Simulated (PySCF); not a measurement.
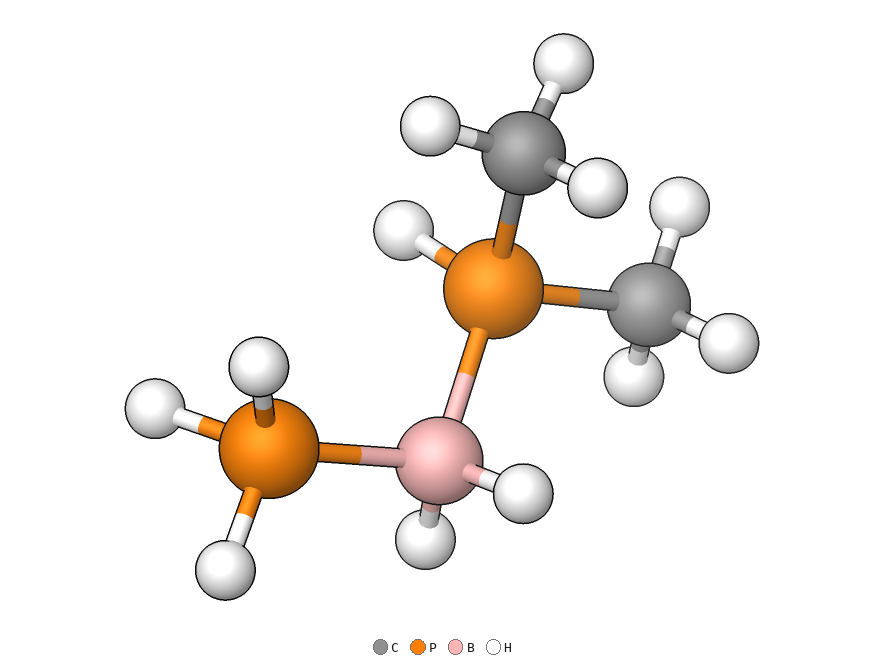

Charge +1, singlet. The computed structure is the end point of a GFN2-xTB optimisation. No frequency run is at hand to confirm it as a minimum. Level of theory: CAM-B3LYP/def2-SVPD, gas phase (PySCF 2.14.0). Excitations: vertical, linear response.

Question: What is the LUMO energy (Kohn–Sham orbital)?

Answer: −3.39 eV.

Question: Estimate the lowest vertical singlet excitation.

Answer: 8.17 eV.

Question: What is the brightest of the 8 lowest singlets?

Answer: 9.16 eV.

Question: Give the HOMO energy (Kohn–Sham orbital) at this level.

Answer: −14.82 eV.

The geometry is semi-empirical. Around B, P such bond lengths and angles can be off by a tenth of an ångström or more and by several degrees, and values that hang on the shape move with them.

Timing: the TDDFT CAM-B3LYP/def2-SVPD run behind this (17 atoms in its input) needed 88 s (wall time) on one thread (processor not recorded).
